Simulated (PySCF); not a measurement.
## Run report: CH8AlNO, NMR shielding calculation

- system: CH8AlNO
- method: GIAO PBE0/STO-3G NMR shielding, non-relativistic, gas phase (PySCF 2.14.0)

The geometry comes from this level: PBE0-D3(BJ)/def2-SVP. Figures and captions count atoms from 1; the log counts them from 0 in places.

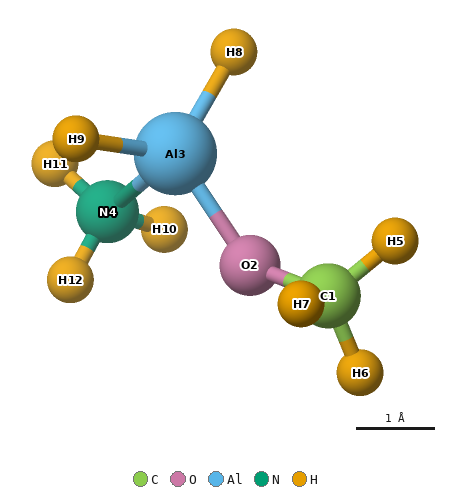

The structure (ball-and-stick view, seen at a tilt; atoms are numbered from 1 in the order of the input). Sticks mark near contacts.

Results in brief

```csv
quantity,value
outcome,converged
total energy,−409.882650 hartree
HOMO,−1.69 eV
LUMO,7.93 eV
dipole moment,5.34 D
"isotropic shielding, C",189.6 ppm
"isotropic shielding, O",426.1 ppm
"isotropic shielding, Al",463.3 ppm
"isotropic shielding, N",299.1 ppm
"isotropic shielding, H",30.5 to 31.5 ppm
hardware,"1 CPU thread, shared host"
wall time,3.3 s
peak memory,0.47 GiB
```

The input
```
{"job": {"kind": "nmr", "xc": "PBE0", "basis": "STO-3G", "pop": true}, "charge": 0, "multiplicity": 1}
C      1.825980    -1.118055     0.419851
O      0.571325    -0.582791     0.207584
Al    -0.128551     1.007202     0.289206
N     -1.917819     0.342986    -0.446365
H      2.616540    -0.623247    -0.181584
H      1.846005    -2.189825     0.144846
H      2.146257    -1.058190     1.480445
H      0.321025     2.063276    -0.833795
H     -0.564253     1.550966     1.735493
H     -1.758979    -0.093982    -1.355608
H     -2.639084     1.056240    -0.557016
H     -2.280036    -0.382200     0.174829
```

The first line tells a small driver script what to run in PySCF; the rest is the geometry in Å.

Launched with:
```bash
OMP_NUM_THREADS=1 python <driver script> task.json out
```

Output
```
coarse grid: 9824 points
cycle   1  E = -409.7850842489  dE =  6.925e-02  |g| = 5.970e-01  |ddm| = 3.788e+00
cycle   2  E = -409.7420142705  dE =  4.307e-02  |g| = 7.709e-01  |ddm| = 1.901e+00
cycle   3  E = -409.9126649431  dE = -1.707e-01  |g| = 3.825e-02  |ddm| = 1.080e+00
cycle   4  E = -409.9130162657  dE = -3.513e-04  |g| = 2.192e-02  |ddm| = 8.013e-02
cycle   5  E = -409.9131581852  dE = -1.419e-04  |g| = 2.042e-03  |ddm| = 2.916e-02
cycle   6  E = -409.9131596559  dE = -1.471e-06  |g| = 4.734e-04  |ddm| = 3.919e-03
final grid: 88280 points
cycle   7  E = -409.8826431497  dE = -5.531e-06  |g| = 4.681e-03  |ddm| = 1.393e-02
cycle   8  E = -409.8826439144  dE = -7.647e-07  |g| = 4.377e-03  |ddm| = 1.119e-02
cycle   9  E = -409.8826495192  dE = -5.605e-06  |g| = 1.933e-04  |ddm| = 5.616e-03
cycle  10  E = -409.8826495320  dE = -1.275e-08  |g| = 2.073e-05  |ddm| = 3.178e-04
cycle  11  E = -409.8826495321  dE = -1.410e-10  |g| = 8.686e-06  |ddm| = 4.486e-05
```

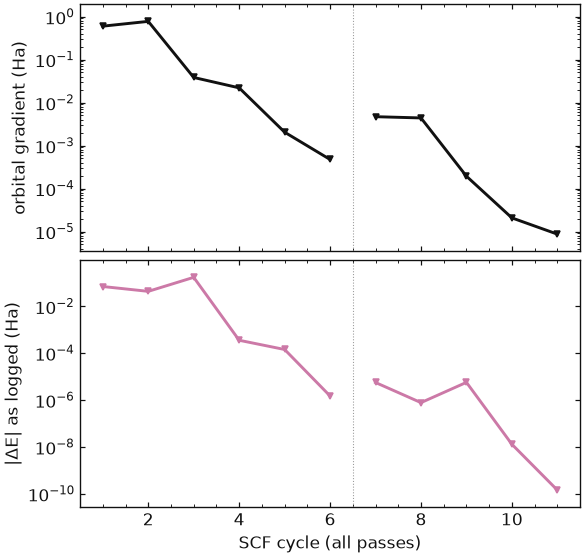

Convergence of the self-consistent field: orbital gradient and size of the energy change against the SCF cycle. The dotted line marks the change from a coarse to the final integration grid. The first 6 cycles use a coarse grid, the final grid takes over at cycle 7, and the field converges after 11 cycles in all.

```
converged SCF energy = -409.8826495321

GIAO shielding tensors (ppm)
atom      isotropic    diamagn.    paramagn.     s11        s22        s33       span
  0 C      189.608     244.916     -55.308    166.826    168.849    233.149     66.323
  1 O      426.098     386.186      39.912    326.845    439.675    511.775    184.930
  2 Al     463.317     782.441    -319.124    441.190    469.088    479.673     38.484
  3 N      299.091     308.646      -9.555    287.575    301.555    308.143     20.568
  4 H       31.499      30.389       1.110     27.652     28.650     38.194     10.542
  5 H       31.134      30.065       1.070     27.221     28.203     37.980     10.759
  6 H       31.462      29.945       1.516     27.641     28.473     38.272     10.631
  7 H       31.330      32.833      -1.502     28.225     29.539     36.227      8.002
  8 H       31.305      32.591      -1.286     28.165     29.516     36.234      8.070
  9 H       30.538      29.165       1.373     24.086     26.982     40.546     16.459
 10 H       30.792      28.021       2.771     24.930     25.046     42.400     17.470
 11 H       30.523      28.999       1.523     24.100     26.918     40.550     16.449
```

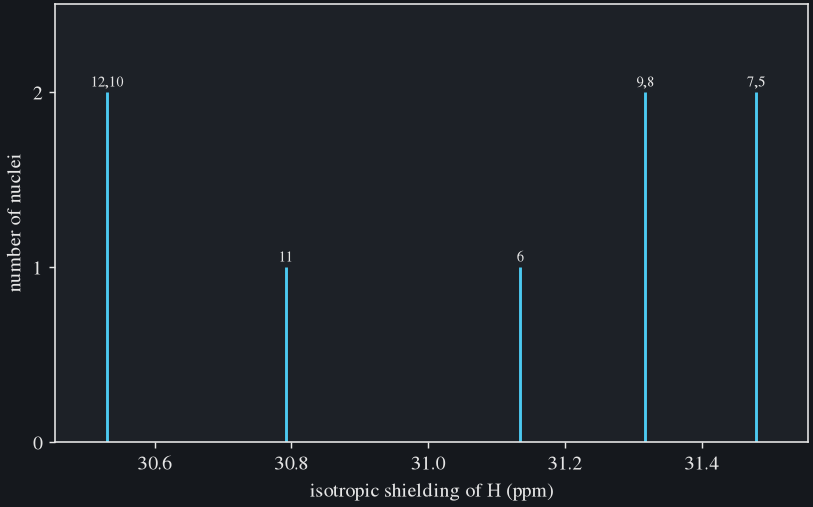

Isotropic shieldings of the hydrogen nuclei in this fixed geometry, labelled by atom number; shielding grows to the right, so chemical shift grows to the left. The least shielded is H12 (30.5 ppm), the most shielded H5 (31.5 ppm).

Hardware used: one thread of Intel Xeon Platinum 8259CL. The machine was shared with other jobs.
